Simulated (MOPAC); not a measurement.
# C5H10O2 (isopropyl acetate): PM6

What is the vertical ionisation energy of C5H10O2 (isopropyl acetate) at PM6? 

The results are computed with MOPAC 23.2.5.

3 further runs of the same task are left out: 2 that didn't finish, 1 set aside as unsound or not needed.

## Step 1: Starting point

C5H10O2 has 17 atoms, charge 0, and is taken as a singlet. As SMILES, `CC(=O)OC(C)C`. The shape was relaxed beforehand at PM6. This is one conformer, not always the lowest.

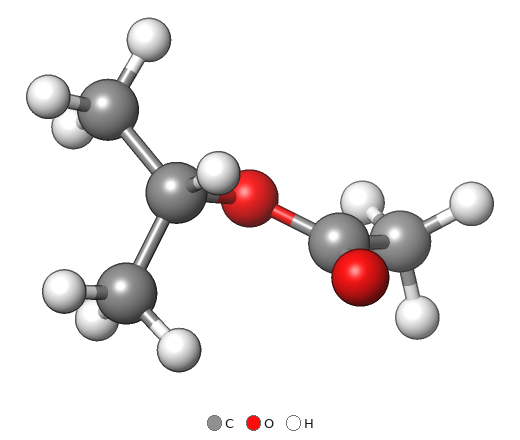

Viewed from a chosen angle; carbon grey, oxygen red, hydrogen white.

## Step 2: Vibrational wavenumbers at PM6

File c5h10o2.mop:

```
THERMO(298,398,100) FORCE PM6 AUX(PRECISION=6) T=10M THREADS=1
C5H10O2, PM6

C 2.223932 1 0.248911 1 1.627081 1
C 1.424235 1 -0.404452 1 0.552864 1
O 1.767610 1 -1.261488 1 -0.229222 1
O 0.153722 1 0.112026 1 0.557534 1
C -0.815208 1 -0.391716 1 -0.443022 1
C -0.516003 1 0.286909 1 -1.768502 1
C -2.151411 1 -0.004241 1 0.167467 1
H 1.631322 1 0.971062 1 2.210566 1
H 2.626169 1 -0.502497 1 2.324183 1
H 3.083810 1 0.786755 1 1.198448 1
H -0.678149 1 -1.494627 1 -0.503619 1
H -0.464569 1 1.377511 1 -1.662937 1
H 0.451840 1 -0.048056 1 -2.170208 1
H -1.280768 1 0.060608 1 -2.519420 1
H -2.288282 1 -0.470245 1 1.151929 1
H -2.985742 1 -0.309578 1 -0.473362 1
H -2.223381 1 1.081080 1 0.320258 1
```

Run with:

```sh
$ mopac c5h10o2.mop
```

c5h10o2.out:

```text
MOPAC v23.2.5
PM6 CALCULATION RESULTS
[...]
           Empirical Formula: C5 H10 O2  =    17 atoms
      MOLECULAR POINT GROUP   :   C1
[...]
 DIPOLE           X         Y         Z       TOTAL
 POINT-CHG.    -0.633    -2.029    -0.056     2.126
 HYBRID        -0.080    -0.053    -0.133     0.164
 SUM           -0.713    -2.082    -0.189     2.209
          GRADIENT NORM =   0.14714
[...]
          ZERO POINT ENERGY      82.612 KCAL/MOL
[...]
 FREQUENCY            39.42         C  5 -- C  6         +14.8% (999.0%)      0.0%
[...]
 FREQUENCY            75.78         C  1 -- H 10         +33.1% (692.6%)      0.8%
[...]
 FREQUENCY          2703.90         C  6 -- H 12         +28.4% ( 54.7%)     98.5%
[...]
 FREQUENCY          2781.96         C  1 -- H  8         +33.2% ( 55.4%)     95.2%
[...]
 FREQUENCY          2787.85         C  6 -- H 14         +23.6% ( 46.8%)     96.1%
[...]
 FREQUENCY          2792.29         C  7 -- H 17         +22.4% ( 45.6%)     95.7%
[...]
   TEMP. (K)   PARTITION FUNCTION   H.O.F.    ENTHALPY  HEAT CAPACITY ENTROPY
                                   KCAL/MOL   CAL/MOLE    CAL/K/MOL  CAL/K/MOL
 298.00  VIB.     0.1035D+04                  4086.5322    25.4334    27.5087
         ROT.     0.2555D+06                   888.2803     2.9808    27.7235
         INT.     0.2645D+09                  4974.8125    28.4142    55.2322
         TRA.     0.9979D+27                  1480.4672     4.9680    39.7787
         TOT.                     -113.862    6455.2797    33.3822    95.0109
 298.00  VIB.     0.1035D+04                  4086.5322    25.4334    27.5087
         ROT.     0.2555D+06                   888.2803     2.9808    27.7235
[...]
           FORCE CONSTANT IN CARTESIAN COORDINATES (Millidynes/A)
    ATOM   CHEMICAL       X               Y               Z
   NUMBER   SYMBOL  FORCE CONSTANT  FORCE CONSTANT  FORCE CONSTANT
      1       C        7.494532        6.577075        6.028766
      2       C       11.849074       11.684948        2.797534
      3       O        5.725261        8.938316        0.374186
      4       O        5.906820        6.676915        0.887504
      5       C        5.978422        7.882057        7.636537
      6       C        6.593492        6.417321        7.103570
      7       C        6.513736        7.131338        6.451274
      8       H        1.286574        3.527594        0.516542
      9       H        1.154799        1.405692        2.686195
     10       H        1.150876        1.181613        2.908046
[...]
 * JOB ENDED NORMALLY *
[...]
```

Wall time 0.22 s (1 thread of Intel Xeon 6975P-C (Granite Rapids), shared host).

## Step 3: The doublet cation: the energy at PM6

File run.mop:

```
DISP UHF DOUBLET CHARGE=1 1SCF PM6 AUX(PRECISION=9) THREADS=1
job C5H10O2

C      2.223932 1     0.248911 1     1.627081 1
C      1.424235 1    -0.404452 1     0.552864 1
O      1.767610 1    -1.261488 1    -0.229222 1
O      0.153722 1     0.112026 1     0.557534 1
C     -0.815208 1    -0.391716 1    -0.443022 1
C     -0.516003 1     0.286909 1    -1.768502 1
C     -2.151411 1    -0.004241 1     0.167467 1
H      1.631322 1     0.971062 1     2.210566 1
H      2.626169 1    -0.502497 1     2.324183 1
H      3.083810 1     0.786755 1     1.198448 1
H     -0.678149 1    -1.494627 1    -0.503619 1
H     -0.464569 1     1.377511 1    -1.662937 1
H      0.451840 1    -0.048056 1    -2.170208 1
H     -1.280768 1     0.060608 1    -2.519420 1
H     -2.288282 1    -0.470245 1     1.151929 1
H     -2.985742 1    -0.309578 1    -0.473362 1
H     -2.223381 1     1.081080 1     0.320258 1
```

Run with:

```sh
$ mopac run.mop
```

run.out:

```text
MOPAC v23.2.5
PM6 CALCULATION RESULTS
[...]
           Empirical Formula: C5 H10 O2  =    17 atoms
      MOLECULAR POINT GROUP   :   C1
[...]
     SCF FIELD WAS ACHIEVED
[...]
                              SUM =        121.65243 KCAL/MOL = FINAL HEAT OF FORMATION
          TOTAL ENERGY            =      -1322.26804 EV
          ELECTRONIC ENERGY       =      -5621.69548 EV
          CORE-CORE REPULSION     =       4299.42745 EV
          COSMO AREA              =        149.42 SQUARE ANGSTROMS
          COSMO VOLUME            =        138.89 CUBIC ANGSTROMS
          IONIZATION POTENTIAL    =         16.386168 EV
          ALPHA SOMO LUMO (EV)    =        -16.464 -5.953
          BETA  SOMO LUMO (EV)    =        -16.386 -9.537
          NO. OF ALPHA ELECTRONS  =         21
          NO. OF BETA  ELECTRONS  =         20
          MOLECULAR WEIGHT        =        102.1328         POINT GROUP:  C1
[...]
                             CARTESIAN COORDINATES
   1    C        2.223932000     0.248911000     1.627081000
   2    C        1.424235000    -0.404452000     0.552864000
   3    O        1.767610000    -1.261488000    -0.229222000
   4    O        0.153722000     0.112026000     0.557534000
   5    C       -0.815208000    -0.391716000    -0.443022000
   6    C       -0.516003000     0.286909000    -1.768502000
   7    C       -2.151411000    -0.004241000     0.167467000
   8    H        1.631322000     0.971062000     2.210566000
   9    H        2.626169000    -0.502497000     2.324183000
  10    H        3.083810000     0.786755000     1.198448000
  11    H       -0.678149000    -1.494627000    -0.503619000
  12    H       -0.464569000     1.377511000    -1.662937000
  13    H        0.451840000    -0.048056000    -2.170208000
[...]
              NET ATOMIC CHARGES AND DIPOLE CONTRIBUTIONS
  ATOM NO.   TYPE          CHARGE      No. of ELECS.   s-Pop       p-Pop
    1          C          -0.484496        4.4845     1.10129     3.38321
    2          C           0.460429        3.5396     1.12980     2.40977
    3          O           0.118515        5.8815     1.87992     4.00156
    4          O          -0.247254        6.2473     1.86930     4.37795
    5          C           0.196203        3.8038     1.11933     2.68446
    6          C          -0.556864        4.5569     1.09661     3.46026
    7          C          -0.516473        4.5165     1.09230     3.42417
    8          H           0.248136        0.7519     0.75186
    9          H           0.235624        0.7644     0.76438
   10          H           0.236751        0.7632     0.76325
   11          H           0.129848        0.8702     0.87015
   12          H           0.199173        0.8008     0.80083
[...]
 DIPOLE           X         Y         Z       TOTAL
 POINT-CHG.     2.723    -0.331     1.460     3.108
 HYBRID         0.062    -0.181    -0.292     0.349
 SUM            2.785    -0.512     1.167     3.063
[...]
                    (S**2)  =    0.784689
[...]
 * JOB ENDED NORMALLY *
[...]
```

It took 0.26 s on 1 thread of Intel Xeon 6975P-C (Granite Rapids), shared host.

## Step 4: What came out

Level: PM6.

| quantity | value |
| --- | --- |
| run 2, PM6: heat of formation | -113.9 kcal/mol |
| run 2, PM6: lowest harmonic wavenumber | 39 cm⁻¹ |
| run 2, PM6: highest harmonic wavenumber | 2792 cm⁻¹ |
| run 2, PM6: zero-point energy | 345.6 kJ/mol |
| doublet cation: total energy | -48.59245 Eh |
| doublet cation: HOMO energy (over α and β) | -16.39 eV |
| doublet cation: LUMO energy (over α and β) | -9.54 eV |
| doublet cation: heat of formation | 121.7 kcal/mol |
| doublet cation: ⟨S²⟩ | 0.785 |
| vertical ionisation energy (to the doublet cation) | 10.213 eV |

What this shows: Removing an electron at fixed nuclei costs 10.21 eV (985 kJ/mol). All 45 modes (run 2, PM6) are real, so the shape is a minimum at this level.
